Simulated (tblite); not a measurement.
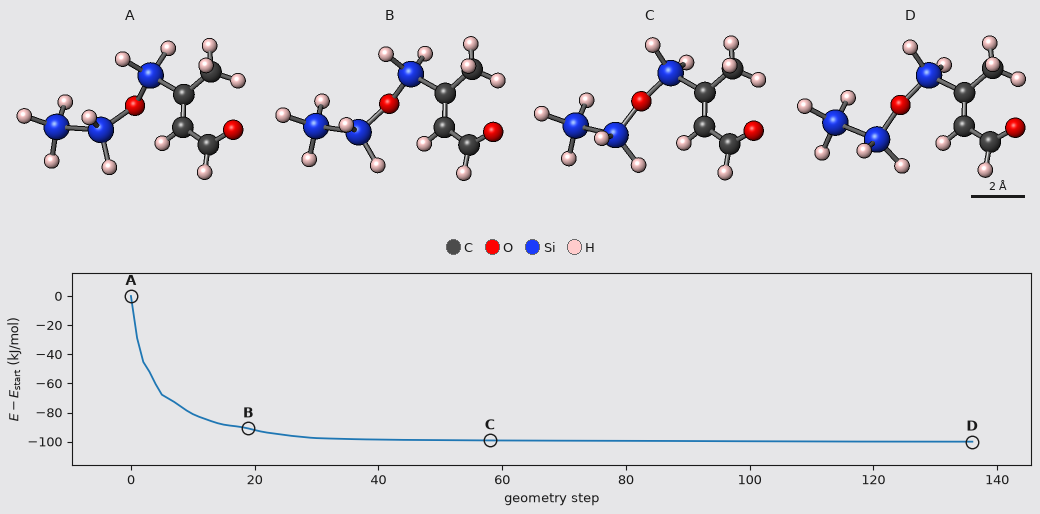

Frames of a relaxation of C₄H₁₂O₂Si₃, marked on the history of the run. The picture is a ball-and-stick view, seen at a tilt.

The calculation used GFN2-xTB geometry optimisation, gas phase (tblite). 

### Describe the path.

The atom that moves furthest after the best rigid fit is an H atom (1.29 Å). By element the largest moves are H 1.29 Å, O 1.03 Å, Si 0.40 Å, C 0.22 Å. Near-neighbour distances that change, for instance: Si–Si 2.877 → 3.230 Å, O–Si 1.719 → 1.609 Å, O–Si 1.715 → 1.632 Å, Si–Si 2.250 → 2.302 Å. Among the angles between lasting bonds that change: Si–O–Si 113.8° → 170.4°, Si–Si–H 104.1° → 116.2°, O–Si–H 111.9° → 104.3°. Among other motions, groups turn about Si–Si by about 45°, C–Si by about 25°. Over 136 geometry steps the energy falls by 100.0 kJ/mol. From step 0 to 19: an H atom moves most (0.41 Å), energy −91.0 kJ/mol. From step 19 to 58: an H atom moves most (0.54 Å), energy −8.21 kJ/mol. From step 58 to 136: an H atom moves most (0.51 Å), energy −0.85 kJ/mol.

The GFN2-xTB geometry optimisation behind this (21 atoms in its input) took 2.6 s of wall time on one thread of Arm Neoverse N1, with a peak memory of 0.18 GiB. The host was shared with other jobs, which can slow a run.
